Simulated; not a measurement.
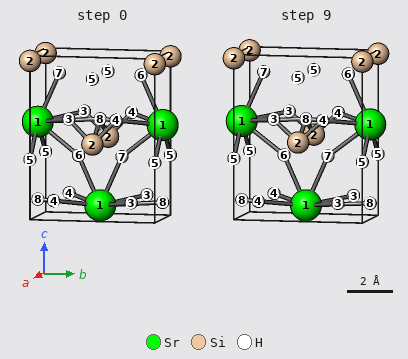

The structure of a crystal of SrSiH₆ (built on the LaYMg6-38 type type) before (left) and after (right) a relaxation, at one scale.

A ball-and-stick model of the conventional cell (2 times the calculation's cell), seen slightly off an axis. Lengths and directions refer to the drawn axes.

All numbers below come from an electronic-structure code, DFT, r2SCAN+rVV10, plane waves, PAW. (plane-wave cutoff 500 eV; k-point mesh 8 × 6 × 6; occupations fermi dirac; smearing width 0.03 eV; no spin polarisation; cell and atoms relaxed; force threshold 0.01 eV/Å; at most 120 steps)

Question: Summarise the run.

Answer: Si2 moves most relative to the cell: 0.071 Å along +c. By element the largest moves are Si 0.071 Å, H 0.038 Å, Sr 0.001 Å. Cell: a 3.190 → 3.204 Å (+0.4 %), b 5.814 → 5.983 Å (+2.9 %), c 7.494 → 7.548 Å (+0.7 %). Volume +4.1 %. Near-neighbour distances that change, for instance: Sr1–H8 2.915 → 2.996 Å, Sr1–H6 2.414 → 2.475 Å, Si2–H8 1.881 → 1.835 Å, Si2–H3 1.580 → 1.542 Å. Bond angles that change, for instance: H3–Si2–H4 88.1° → 95.5°, Sr1–H3–Si2 114.4° → 118.0°. The space group stays Amm2 (No. 38). The energy falls by 45.0 meV per cell of the calculation in 7 accepted moves (9 points after the start). Largest force component: 0.73 eV/Å at the start, 0.0042 eV/Å at the end. Pressure: 0.67 GPa at the start and 0.02 GPa at the end. The line search rejected the trial step at point 1 of the run, counted from 0. The SCF was repeated once at an unchanged geometry on a basis and grid sized afresh for the cell, which shifted the energy by 0.7 meV per cell of the calculation at most.

The r2SCAN+rVV10 relaxation behind this (8 atoms in its input) took 47 s of wall time on 4 threads of Arm Neoverse V2, with a peak memory of 0.64 GiB. Command: `dft run input.yaml --threads 4 --pin off --max-ram 4608MiB --backend cpu --events-out ev --progress --plain --runs-dir out`. The host was shared with other jobs. The program was a development build.
